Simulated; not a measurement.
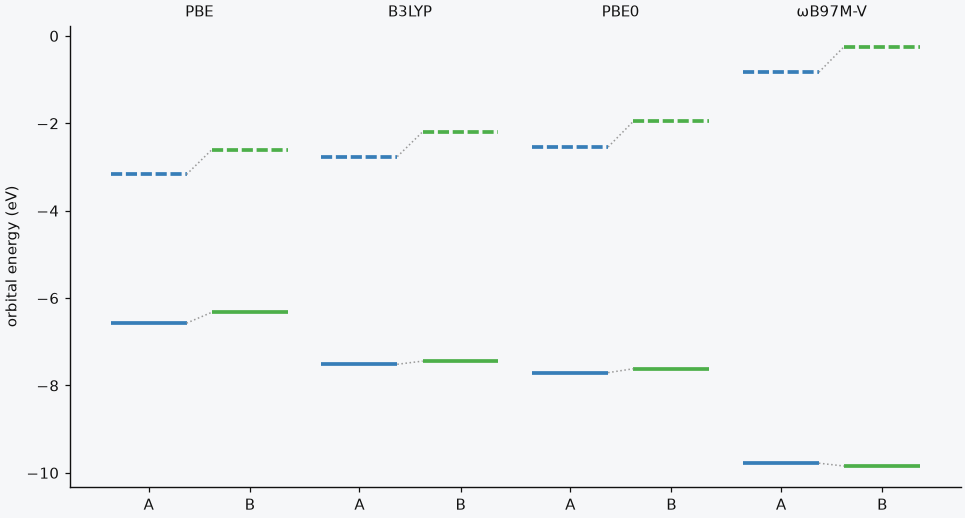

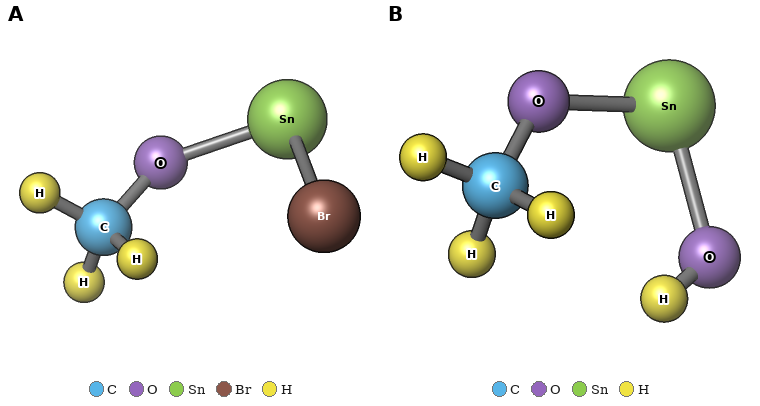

One change: A, CH₃BrOSn (SMILES C[O][Sn][Br]), becomes B, CH₄O₂Sn (SMILES C[O][Sn][OH]). Br on Sn is replaced by OH. HOMO (solid) and LUMO (dashed) computed in def2-TZVPP at PBE0-D4/def2-TZVP geometries, both minima by their frequencies, gas phase.

Q: What does the change do to HOMO and LUMO?

A: PBE: the HOMO rises by 0.25 eV, the LUMO rises by 0.57 eV, and the separation goes from 3.40 to 3.72 eV. B3LYP: the HOMO rises by 0.07 eV, the LUMO rises by 0.57 eV, and the separation goes from 4.75 to 5.25 eV. PBE0: the HOMO rises by 0.09 eV, the LUMO rises by 0.59 eV, and the separation goes from 5.16 to 5.66 eV. ωB97M-V: the HOMO falls by 0.07 eV, the LUMO rises by 0.59 eV, and the separation goes from 8.95 to 9.60 eV.

Q: Do the functionals agree on the effect?

A: Not on every direction; the HOMO shift lies between −0.07 and 0.25 eV and the LUMO shift between 0.57 and 0.59 eV, while the separations themselves differ by up to 5.9 eV between functionals.

Note: core potentials past krypton; spin-orbit coupling is left out, and with Sn it can shift these values; one conformer of each flexible molecule.
